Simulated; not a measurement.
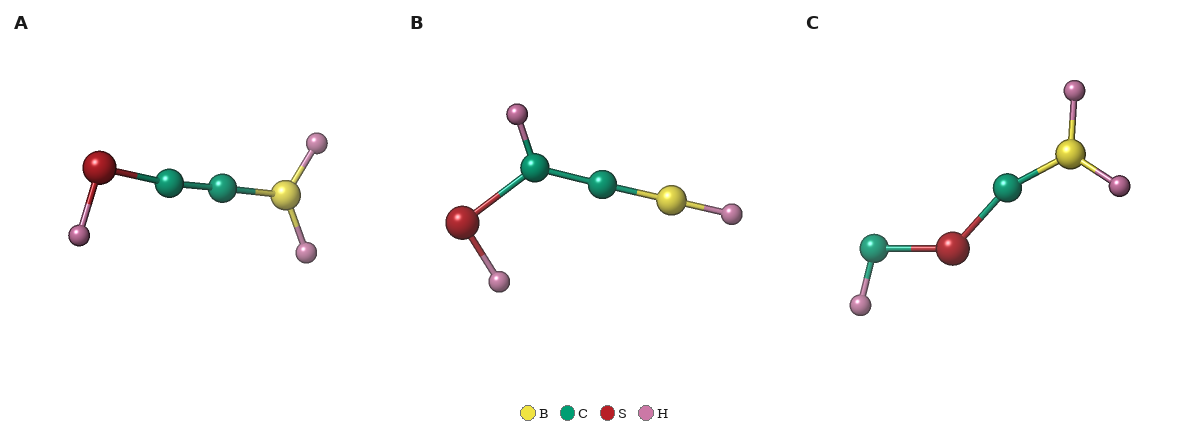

3 stationary structures of one formula. Geometries: PBE-D4/def2-SVP. Electronic energies: PBE-D4/def2-SVP, without zero-point energy. No frequency run is at hand to confirm each as a minimum. Each is one conformer, not always the lowest.

> Rank them by energy, lowest first.

A is lowest; B lies 37.2 kJ/mol above it (Cs), C lies 365.6 kJ/mol above it (Cs).

Timing: 3 timed runs behind this (inputs of 7 atoms) took 9 to 13 s of wall time each, on 2 threads of Arm Neoverse V2. The hosts were shared, and the program was a development build.
